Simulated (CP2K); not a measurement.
# C2H6S2 (dimethyl disulfide): GFN1-xTB

What is the vertical singlet–triplet gap of C2H6S2 (dimethyl disulfide) at GFN1-xTB? 

Program for the calculation: CP2K 2026.2.

3 further runs of the same task are left out: 2 that didn't finish, 1 set aside as unsound or not needed.

## (1) The system as given

The species is C2H6S2 (10 atoms), meant as a singlet with charge 0. As SMILES, `CSSC`. The shape is that of a PBE0-D4/def2-TZVP optimisation. This is one conformer, not always the lowest.

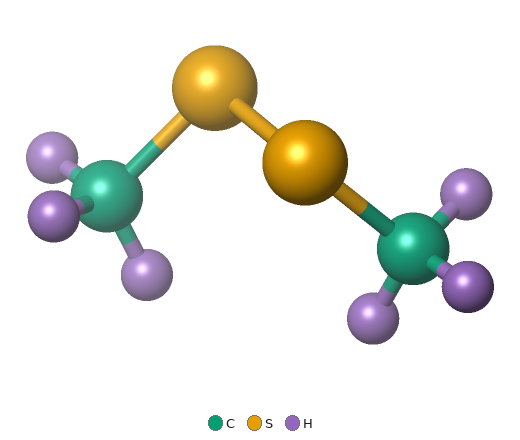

The structure, seen from a chosen angle (carbon teal, sulfur amber, hydrogen purple).

## (2) The energy at GFN1-xTB

Input file job.inp:

```
&GLOBAL
    PROJECT_NAME job
    RUN_TYPE ENERGY
    PRINT_LEVEL MEDIUM
&END GLOBAL
&FORCE_EVAL
    METHOD QUICKSTEP
    &DFT
        CHARGE 0
        MULTIPLICITY 1
        ! Quickstep
        &QS
            METHOD XTB
            EPS_DEFAULT 1.0E-10
            &XTB
                GFN_TYPE 1
                CHECK_ATOMIC_CHARGES F
            &END XTB
        &END QS
        &POISSON
            PERIODIC NONE
            POISSON_SOLVER ANALYTIC
        &END POISSON
        &SCF
            SCF_GUESS ATOMIC
            EPS_SCF 1.0E-06
            MAX_SCF 150
            ADDED_MOS 2
            &DIAGONALIZATION
                ALGORITHM STANDARD
            &END DIAGONALIZATION
            &MIXING
                METHOD BROYDEN_MIXING
                ALPHA 0.3
                NBUFFER 8
            &END MIXING
        &END SCF
        &PRINT
            &MOMENTS
                PERIODIC F
                REFERENCE COM
                MAX_MOMENT 1
            &END MOMENTS
            &MO ON
                ENERGIES T
                OCCUPATION_NUMBERS T
                NDIGITS 6
                &EACH
                    QS_SCF 0
                &END EACH
                ADD_LAST NUMERIC
            &END MO
            &HIRSHFELD OFF
            &END HIRSHFELD
        &END PRINT
    &END DFT
    ! structure
    &SUBSYS
        &CELL
            ABC [angstrom] 15.2 16.8 14.2
            PERIODIC NONE
        &END CELL
        &COORD
            C     -1.051300     1.501800    -0.317200
            S      0.740400     1.356700    -0.153900
            S      0.967800    -0.119700     1.216900
            C      0.915200    -1.624600     0.221900
            H     -1.485400     0.595200    -0.738400
            H     -1.506100     1.726500     0.646700
            H     -1.228700     2.332500    -1.004300
            H      1.095800    -2.452600     0.911400
            H     -0.061400    -1.758100    -0.243200
            H      1.696600    -1.608900    -0.536800
        &END COORD
        &TOPOLOGY
            &CENTER_COORDINATES
            &END CENTER_COORDINATES
        &END TOPOLOGY
    &END SUBSYS
&END FORCE_EVAL
```

Launch:

```bash
$ OMP_NUM_THREADS=1 cp2k.psmp -i job.inp > job.out 2>&1
```

Standard output:

```text
CP2K| version string:                                       CP2K version 2026.2
 CP2K| Input file name                                                   job.inp

 GLOBAL| Basis set file name                                           BASIS_SET
 GLOBAL| Potential file name                                           POTENTIAL
 GLOBAL| Coordinate file name                                      __STD_INPUT__
 GLOBAL| Method name                                                        CP2K
 GLOBAL| Project name                                                        job
 GLOBAL| Run type                                                         ENERGY
 GLOBAL| FFT library                                                       FFTW3
 GLOBAL| Diagonalization library                                       ScaLAPACK
 GLOBAL| Global print level                                               MEDIUM
 GLOBAL| Total number of message passing processes                             1
 GLOBAL| Number of threads for this process                                    1
 GLOBAL| CPU model name            Intel(R) Xeon(R) Platinum 8375C CPU @ 2.90GHz

 CELL| Volume [angstrom^3]:                                          3626.112000
 CELL| Vector a [angstrom]:      15.200     0.000     0.000   |a| =    15.200000
 CELL| Vector b [angstrom]:       0.000    16.800     0.000   |b| =    16.800000
 CELL| Vector c [angstrom]:       0.000     0.000    14.200   |c| =    14.200000
 CELL| Angle (b,c), alpha [degree]:                                    90.000000
 CELL| Angle (a,c), beta  [degree]:                                    90.000000
 CELL| Angle (a,b), gamma [degree]:                                    90.000000
 CELL| Numerically orthorhombic:                                             YES
 CELL| Periodicity                                                          NONE

 GENERATE|  Preliminary Number of Bonds generated:                             0
 GENERATE|  Achieved consistency in connectivity generation.

 xTB| Parameter file                                             xTB1_parameters
 xTB| Basis expansion STO-NG                                                   6
 xTB| Basis expansion STO-NG for Hydrogen                                      4
 xTB| Repulsive pair potential accuracy                               0.1000E-09
 xTB| Repulsive enhancement factor                                      0.000000
 xTB| Halogen interaction potential                                            T
 xTB| Halogen interaction potential cutoff radius                         20.000
 xTB| Nonbonded interactions                                                   F
 xTB| vdW potential type:                                              DFTD3(BJ)
 xTB| D3 Dispersion: Parameter                                         dftd3.dat
 xTB| Huckel constants ks kp kd                        1.850     2.250     2.000
 xTB| Huckel constants ksp k2sh                                  2.080     2.850
 xTB| Mataga-Nishimoto exponent                                            2.000
 xTB| Repulsion potential exponent                                         1.500
 xTB| Coordination number scaling kcn(s) kcn(p) kc     0.006    -0.003    -0.005
 xTB| Electronegativity scaling                                           -0.007
 xTB| Halogen potential scaling kxr kx2                          1.300     0.440
 xTB| SCC mixer:                                                       AUTO
 xTB| tblite accuracy:                                                 1.000E+00
 xTB| tblite SCC mixer damping:                                            0.400
 xTB| tblite SCC mixer iterations:                                           250
 xTB| tblite SCC mixer memory:                                               250
 xTB| tblite SCC mixer solver:                                         GVD
 xTB| tblite SCC mixer omega0:                                         1.000E-02
 xTB| tblite SCC mixer min weight:                                     1.000E+00
 xTB| tblite SCC mixer max weight:                                     1.000E+05
 xTB| tblite SCC mixer weight factor:                                  1.000E-02

 vdW POTENTIAL|                                                   Pair Potential
 vdW POTENTIAL|          DFT-D3 (Version 3.1)
 vdW POTENTIAL|          Potential Form: S. Grimme et al, JCP 132: 154104 (2010)
 vdW POTENTIAL|          BJ Damping: S. Grimme et al, JCC 32: 1456 (2011)
 vdW POTENTIAL|          Cutoff Radius [Bohr]:                             15.00
 vdW POTENTIAL|          s6 Scaling Factor:                               1.0000
 vdW POTENTIAL|          a1 Damping Factor:                               0.6300
 vdW POTENTIAL|          s8 Scaling Factor:                               2.4000
 vdW POTENTIAL|          a2 Damping Factor:                               5.0000
 vdW POTENTIAL|          Cutoff for CN calculation:                   0.1000E-05

 ATOMIC KIND INFORMATION

  1. Atomic kind: C                                     Number of atoms:       2

     Orbital Basis Set                                             Carbon_STO-6G

       Number of orbital shell sets:                                           2
       Number of orbital shells:                                               2
       Number of primitive Cartesian functions:                               12
       Number of Cartesian basis functions:                                    4
       Number of spherical basis functions:                                    4
       Norm type:                                                              2

     AE Potential information for                                         Carbon
       Gaussian exponent of the core charge distribution:               3.373250
       Electronic configuration (s p d ...):                       2   2   0   0

  2. Atomic kind: S                                     Number of atoms:       2

     Orbital Basis Set                                             Sulfur_STO-6G

       Number of orbital shell sets:                                           3
       Number of orbital shells:                                               3
       Number of primitive Cartesian functions:                               18
       Number of Cartesian basis functions:                                   10
       Number of spherical basis functions:                                    9
       Norm type:                                                              2

     AE Potential information for                                         Sulfur
       Gaussian exponent of the core charge distribution:               1.922338
       Electronic configuration (s p d ...):                       2   4   0   0

  3. Atomic kind: H                                     Number of atoms:       6

     Orbital Basis Set                                           Hydrogen_STO-4G

       Number of orbital shell sets:                                           2
       Number of orbital shells:                                               2
       Number of primitive Cartesian functions:                               16
       Number of Cartesian basis functions:                                    2
       Number of spherical basis functions:                                    2
       Norm type:                                                              2

     AE Potential information for                                       Hydrogen
       Gaussian exponent of the core charge distribution:              12.500000
       Electronic configuration (s p d ...):                       1   0   0   0

 MOLECULE KIND INFORMATION

 All atoms are their own molecule, skipping detailed information

 TOTAL NUMBERS AND MAXIMUM NUMBERS

  Total number of            - Atomic kinds:                                   3
                             - Atoms:                                         10
                             - Shell sets:                                    22
                             - Shells:                                        22
                             - Primitive Cartesian functions:                156
                             - Cartesian basis functions:                     40
                             - Spherical basis functions:                     38

  Maximum angular momentum of the orbital basis functions:                     2

 MODULE QUICKSTEP: ATOMIC COORDINATES IN ANGSTROM

   Atom Kind Element         X             Y             Z       Z(eff)     Mass
      1    1 C     6      6.453450      9.961850      6.676500   4.0000  12.0107
      2    2 S    16      8.245150      9.816750      6.839800   6.0000  32.0650
      3    2 S    16      8.472550      8.340350      8.210600   6.0000  32.0650
      4    1 C     6      8.419950      6.835450      7.215600   4.0000  12.0107
      5    3 H     1      6.019350      9.055250      6.255300   1.0000   1.0079
      6    3 H     1      5.998650     10.186550      7.640400   1.0000   1.0079
      7    3 H     1      6.276050     10.792550      5.989400   1.0000   1.0079
      8    3 H     1      8.600550      6.007450      7.905100   1.0000   1.0079
      9    3 H     1      7.443350      6.701950      6.750500   1.0000   1.0079
     10    3 H     1      9.201350      6.851150      6.456900   1.0000   1.0079

 SCF PARAMETERS         Density guess:                                    ATOMIC
                        --------------------------------------------------------
                        max_scf:                                             150
                        max_scf_history:                                       0
                        max_diis:                                              4
                        --------------------------------------------------------
                        eps_scf:                                        1.00E-06
                        eps_scf_history:                                0.00E+00
                        eps_diis:                                       1.00E-01
                        eps_eigval:                                     1.00E-05
                        --------------------------------------------------------
                        level_shift [a.u.]:                             0.000000
                        added MOs                                         2    0
                        --------------------------------------------------------
                        Mixing method:                            BROYDEN_MIXING
                                                charge density mixing in g-space
                        --------------------------------------------------------
                        No outer SCF

 PW_GRID| Information for grid number                                          1
 PW_GRID| Cutoff [a.u.]                                                      1.0
 PW_GRID| spherical cutoff:                                                   NO
 PW_GRID|   Bounds   1             -7       7                Points:          15
 PW_GRID|   Bounds   2             -7       7                Points:          15
 PW_GRID|   Bounds   3             -7       7                Points:          15
 PW_GRID| Volume element (a.u.^3)   7.250         Volume (a.u.^3)     24470.2170
 PW_GRID| Grid span                                                    FULLSPACE

 POISSON| Solver                                                        ANALYTIC
 POISSON| Periodicity                                                       NONE

 Extrapolation method: initial_guess

 Number of electrons:                                                         26
 Number of occupied orbitals:                                                 13
 Number of molecular orbitals:                                                15

 Number of orbital functions:                                                 38
 Number of independent orbital functions:                                     38

 SCF WAVEFUNCTION OPTIMIZATION

  Step     Update method      Time    Convergence         Total energy    Change
  ------------------------------------------------------------------------------
     1 NoMix/Diag. 0.30E+00    0.0     0.25571107       -14.8403225385 -1.48E+01
     2 Mixing/Diag.0.30E+00    0.0     0.39340390       -14.8233379339  1.70E-02
     3 Broy./Diag. 0.30E+00    0.0     0.50101856       -14.8100883559  1.32E-02
     4 Broy./Diag. 0.30E+00    0.0     0.01916176       -14.7475242312  6.26E-02
     5 Broy./Diag. 0.30E+00    0.0     0.25293389       -14.7796233849 -3.21E-02
     6 Broy./Diag. 0.30E+00    0.0     0.00626670       -14.8455701261 -6.59E-02
     7 Broy./Diag. 0.30E+00    0.0     0.02917640       -14.8481518024 -2.58E-03
     8 Broy./Diag. 0.30E+00    0.0     0.00089731       -14.8517070683 -3.56E-03
     9 Broy./Diag. 0.30E+00    0.0     0.00048235       -14.8518110840 -1.04E-04
    10 Broy./Diag. 0.30E+00    0.0     0.00045187       -14.8518400311 -2.89E-05
    11 Broy./Diag. 0.30E+00    0.0     0.00064381       -14.8518521004 -1.21E-05
    12 Broy./Diag. 0.30E+00    0.0     0.00006684       -14.8518626261 -1.05E-05
    13 Broy./Diag. 0.30E+00    0.0     0.00029775       -14.8518746403 -1.20E-05
    14 Broy./Diag. 0.30E+00    0.0     0.00001198       -14.8519017571 -2.71E-05
    15 Broy./Diag. 0.30E+00    0.0     0.00000486       -14.8519030366 -1.28E-06
    16 Broy./Diag. 0.30E+00    0.0     0.00000162       -14.8519032644 -2.28E-07
    17 Broy./Diag. 0.30E+00    0.0     0.00000135       -14.8519033866 -1.22E-07
    18 Broy./Diag. 0.30E+00    0.0     0.00000028       -14.8519034276 -4.10E-08

  *** SCF run converged in    18 steps ***

  Core Hamiltonian energy:                                    -14.97333371823898
  Repulsive potential energy:                                   0.12214566063099
  Electronic energy:                                            0.00290249463691
  DFTB3 3rd order energy:                                      -0.00003183938419
  Dispersion energy:                                           -0.00358602526932
  Correction for halogen bonding:                               0.00000000000000

  Total energy:                                               -14.85190342762458

 MULLIKEN POPULATION ANALYSIS

  # Atom   Element   Kind        Atomic population                    Net charge
       1     C          1                 4.026332                     -0.026332
       4     C          1                 4.026315                     -0.026315
       2     S          2                 6.067357                     -0.067357
       3     S          2                 6.067360                     -0.067360
       5     H          3                 0.972626                      0.027374
       6     H          3                 0.969945                      0.030055
       7     H          3                 0.963746                      0.036254
       8     H          3                 0.963743                      0.036257
       9     H          3                 0.972632                      0.027368
      10     H          3                 0.969946                      0.030054
 # Total charge                          26.000000                      0.000000

 TB_DIPOLE| Dipole type                                             non-periodic
 TB_DIPOLE| Ref. Point [Bohr]      15.21782671      16.72973191      13.85749177
 TB_DIPOLE| Moment [a.u.]          -0.28893107      -0.21309089      -0.18145330
 TB_DIPOLE| Moment [Debye]         -0.73438945      -0.54162296      -0.46120823
 TB_DIPOLE| Derivative [a.u.]       0.00000000       0.00000000       0.00000000

 MO| EIGENVALUES AND OCCUPATION NUMBERS
 MO|
 MO|  Index      Eigenvalue [a.u.]        Eigenvalue [eV]             Occupation
 MO|      1              -0.882522             -24.014643               2.000000
 MO|      2              -0.844350             -22.975942               2.000000
 MO|      3              -0.633897             -17.249215               2.000000
 MO|      4              -0.630838             -17.165975               2.000000
 MO|      5              -0.546129             -14.860935               2.000000
 MO|      6              -0.534786             -14.552255               2.000000
 MO|      7              -0.534325             -14.539729               2.000000
 MO|      8              -0.524032             -14.259628               2.000000
 MO|      9              -0.508010             -13.823649               2.000000
 MO|     10              -0.496133             -13.500476               2.000000
 MO|     11              -0.464244             -12.632720               2.000000
 MO|     12              -0.400873             -10.908322               2.000000
 MO|     13              -0.395532             -10.762967               2.000000
 MO|     14              -0.230123              -6.261976               0.000000
 MO|     15              -0.179393              -4.881527               0.000000
 MO| Sum:                                                              26.000000
 MO| E(Fermi):           -0.395532 a.u.        -10.762967 eV
 MO| Band gap:            0.165408 a.u.          4.500991 eV

 ENERGY| Total FORCE_EVAL ( QS ) energy [hartree]            -14.851903427624581

 MEMORY| Estimated peak process memory [MiB]                                 200

 -------------------------------------------------------------------------------
 ----                             MULTIGRID INFO                            ----
 -------------------------------------------------------------------------------
 total grid count     :          2162              cutoff [a.u.]            1.00

 -------------------------------------------------------------------------------
 -                                                                             -
 -                                T I M I N G                                  -
 -                                                                             -
 -------------------------------------------------------------------------------
 SUBROUTINE                       CALLS  ASD         SELF TIME        TOTAL TIME
                                MAXIMUM       AVERAGE  MAXIMUM  AVERAGE  MAXIMUM
 CP2K                                 1  1.0    0.005    0.005    0.098    0.098
 qs_init_subsys                       1  2.0    0.002    0.002    0.063    0.063
 qs_dispersion_pairpot_init           1  3.0    0.056    0.056    0.056    0.056
 qs_energies                          1  2.0    0.000    0.000    0.028    0.028
 scf_env_do_scf                       1  3.0    0.000    0.000    0.024    0.024
 scf_env_do_scf_inner_loop           18  4.0    0.001    0.001    0.024    0.024
 qs_scf_new_mos                      18  5.0    0.000    0.000    0.020    0.020
 calculate_dm_sparse                 19  6.0    0.000    0.000    0.012    0.012
 cp_dbcsr_plus_fm_fm_t               19  7.0    0.000    0.000    0.011    0.011
 dbcsr_multiply_generic              19  8.0    0.000    0.000    0.008    0.008
 eigensolver                         19  6.0    0.001    0.001    0.006    0.006
 make_m2s                            38  9.0    0.000    0.000    0.005    0.005
 cp_fm_syevd                         19  7.0    0.000    0.000    0.004    0.004
 dbcsr_complete_redistribute         58  8.3    0.002    0.002    0.004    0.004
 copy_dbcsr_to_fm                    20  5.9    0.000    0.000    0.004    0.004
 -------------------------------------------------------------------------------

 -------------------------------------------------------------------------------
```

It took 0.88 s on 1 thread of Intel Xeon Platinum 8375C at 2.90GHz (Ice Lake), shared host; peak memory 0.19 GiB.

[end of part 1 of 2]
